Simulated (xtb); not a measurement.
# One shape, several levels: C4H2N− (SMILES [C-]#CCC#N)

Aim: a comparison of 3 runs (GFN-FF, GFN2-xTB, GFN1-xTB) of C4H2N−. 

The results are computed with xtb 6.7.1 later snapshot.

3 further runs of the same task are left out: 1 that didn't finish, 2 set aside as unsound or not needed.

### Step 1. The system as given

C4H2N− has 7 atoms, charge -1, and is taken as a singlet. As SMILES, `[C-]#CCC#N`. The shape is that of a GFN2-xTB optimisation.

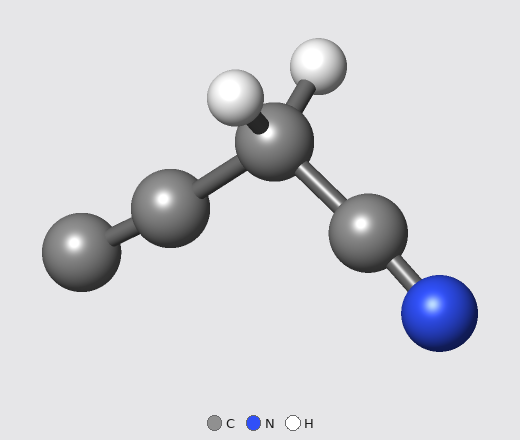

Viewed from a chosen angle; carbon grey, nitrogen blue, hydrogen white.

### Step 2. Energy and gradient at GFN-FF (run 1)

.CHRG reads:

```
-1
```

.UHF reads:

```
0
```

mol.xyz reads:

```xyz
7
start
C     -0.70468    -2.23496     0.72968
C     -0.48363    -1.08988     0.36549
C     -0.35019     0.34954    -0.08389
C      1.03026     0.64214    -0.26569
N      2.17093     0.79247    -0.38757
H     -0.88971     0.50933    -1.03396
H     -0.77298     1.03136     0.67595
```

Command:

```console
xtb mol.xyz --grad --gff -P 1 > run.log 2> xtb.err
```

Log:

```text
* xtb version 6.7.1
[...]
         ::                     SUMMARY                     ::
         :::::::::::::::::::::::::::::::::::::::::::::::::::::
         :: total energy              -2.686798980537 Eh    ::
         :: gradient norm              0.084304978211 Eh/a0 ::
         ::.................................................::
         :: bond energy               -1.622007485544 Eh    ::
         :: angle energy               0.000465288877 Eh    ::
         :: torsion energy             0.000000000000 Eh    ::
         :: repulsion energy           0.097062180295 Eh    ::
         :: electrostat energy        -1.161046319522 Eh    ::
         :: dispersion energy         -0.003240427392 Eh    ::
         :: HB energy                  0.000000000000 Eh    ::
         :: XB energy                  0.000000000000 Eh    ::
         :: bonded atm energy          0.001967782748 Eh    ::
         :: external energy            0.000000000000 Eh    ::
         :: add. restraining           0.000000000000 Eh    ::
         :: total charge              -1.000000000000 e     ::
[...]
molecular dipole:
                 x           y           z       tot (Debye)
 q only:       -1.855      -0.117       0.160       4.742
           -------------------------------------------------
          | TOTAL ENERGY               -2.686798980537 Eh   |
          | GRADIENT NORM               0.084304978211 Eh/α |
           -------------------------------------------------
########################################################################
[WARNING] Runtime exception occurred
-1- gfnff_setup: Could not read topology file.
########################################################################
[...]
```

Standard error:

```text
normal termination of xtb
```

Wall time 0.013 s (1 thread of Arm Neoverse V2, shared host).

### Step 3. Energy and forces at GFN2-xTB (run 2)

.CHRG is that of step 2.

.UHF is that of step 2.

start.xyz reads:

```xyz
7
start
C     -0.70468000    -2.23496000     0.72968000
C     -0.48363000    -1.08988000     0.36549000
C     -0.35019000     0.34954000    -0.08389000
C      1.03026000     0.64214000    -0.26569000
N      2.17093000     0.79247000    -0.38757000
H     -0.88971000     0.50933000    -1.03396000
H     -0.77298000     1.03136000     0.67595000
```

Command:

```console
xtb start.xyz --json --grad > start.out 2> xtb.err
```

Log:

```text
* xtb version 6.7.1
[...]
          :  # basis functions                  22          :
[...]
          :  # electrons                        24          :
[...]
          :  Hamiltonian                  GFN2-xTB          :
[...]
          :  net charge                         -1          :
          :  unpaired electrons                  0          :
[...]
   *** convergence criteria satisfied after 13 iterations ***
[...]
         ::                     SUMMARY                     ::
         :::::::::::::::::::::::::::::::::::::::::::::::::::::
         :: total energy             -12.517628042750 Eh    ::
         :: gradient norm              0.000800684482 Eh/a0 ::
         :: HOMO-LUMO gap              2.285552309262 eV    ::
         ::.................................................::
         :: SCC energy               -12.781014606441 Eh    ::
         :: -> isotropic ES            0.139170042986 Eh    ::
         :: -> anisotropic ES          0.009309111331 Eh    ::
         :: -> anisotropic XC          0.017956053519 Eh    ::
         :: -> dispersion             -0.004328911453 Eh    ::
         :: repulsion energy           0.263386563691 Eh    ::
         :: add. restraining           0.000000000000 Eh    ::
         :: total charge              -1.000000000000 e     ::
         :::::::::::::::::::::::::::::::::::::::::::::::::::::
[...]
        12        2.0000           -0.1038414              -2.8257 (HOMO)
        13                         -0.0198489              -0.5401 (LUMO)
[...]
          | TOTAL ENERGY              -12.517628042750 Eh   |
          | GRADIENT NORM               0.000800684482 Eh/α |
          | HOMO-LUMO GAP               2.285552309262 eV   |
           -------------------------------------------------
[...]
```

Standard error:

```text
normal termination of xtb
```

It took 0.022 s on 1 thread of Arm Neoverse V2, shared host.

### Step 4. Energy and forces at GFN1-xTB (run 3)

struc.xyz reads:

```xyz
7
C4H2N
C     -0.704680    -2.234960     0.729680
C     -0.483630    -1.089880     0.365490
C     -0.350190     0.349540    -0.083890
C      1.030260     0.642140    -0.265690
N      2.170930     0.792470    -0.387570
H     -0.889710     0.509330    -1.033960
H     -0.772980     1.031360     0.675950
```

Command:

```console
xtb struc.xyz --gfn 1 --json --grad -c -1 -u 0 > run.log 2> xtb.err
```

Log:

```text
* xtb version 6.7.1
[...]
          :  # basis functions                  24          :
[...]
          :  # electrons                        24          :
[...]
          :  Hamiltonian                  GFN1-xTB          :
[...]
          :  net charge                         -1          :
          :  unpaired electrons                  0          :
[...]
   *** convergence criteria satisfied after 11 iterations ***
[...]
         ::                     SUMMARY                     ::
         :::::::::::::::::::::::::::::::::::::::::::::::::::::
         :: total energy             -12.767959823814 Eh    ::
         :: gradient norm              0.037759568535 Eh/a0 ::
         :: HOMO-LUMO gap              2.444916902968 eV    ::
         ::.................................................::
         :: SCC energy               -13.020113260367 Eh    ::
         :: -> electrostatic           0.149391626096 Eh    ::
         :: repulsion energy           0.254378039225 Eh    ::
         :: dispersion energy         -0.002224602672 Eh    ::
         :: halogen bond corr.         0.000000000000 Eh    ::
         :: add. restraining           0.000000000000 Eh    ::
         :: total charge              -1.000000000000 e     ::
         :::::::::::::::::::::::::::::::::::::::::::::::::::::
[...]
        12        2.0000           -0.1369383              -3.7263 (HOMO)
        13                         -0.0470892              -1.2814 (LUMO)
[...]
          | TOTAL ENERGY              -12.767959823814 Eh   |
          | GRADIENT NORM               0.037759568535 Eh/α |
          | HOMO-LUMO GAP               2.444916902968 eV   |
           -------------------------------------------------
[...]
```

Standard error:

```text
normal termination of xtb
```

Run time: 0.018 s. Hardware: 1 thread of Arm Neoverse V2, shared host.

### Step 5. All runs side by side

```csv
run,level,energy (Eh),dispersion energy (kJ/mol),largest force (eV/Å),wall time
1,GFN-FF,-2.686799,-8.51,3.154,0.013 s
2,GFN2-xTB,-12.517628,-11.37,0.026,0.022 s
3,GFN1-xTB,-12.767960,-5.84,1.142,0.018 s
```

### Step 6. What came out

```
                       quantity         value
            run 3: total energy  -12.76796 Eh
             run 3: HOMO energy      -3.73 eV
             run 3: LUMO energy      -1.28 eV
           run 3: HOMO–LUMO gap       2.44 eV
       run 3: dispersion energy  -5.84 kJ/mol
run 3: largest force on an atom    1.142 eV/Å
```

**Reading.** Force-field and semi-empirical energies have zeros of their own, so their totals don't compare. All runs together took 0.053 s, the longest 0.022 s.
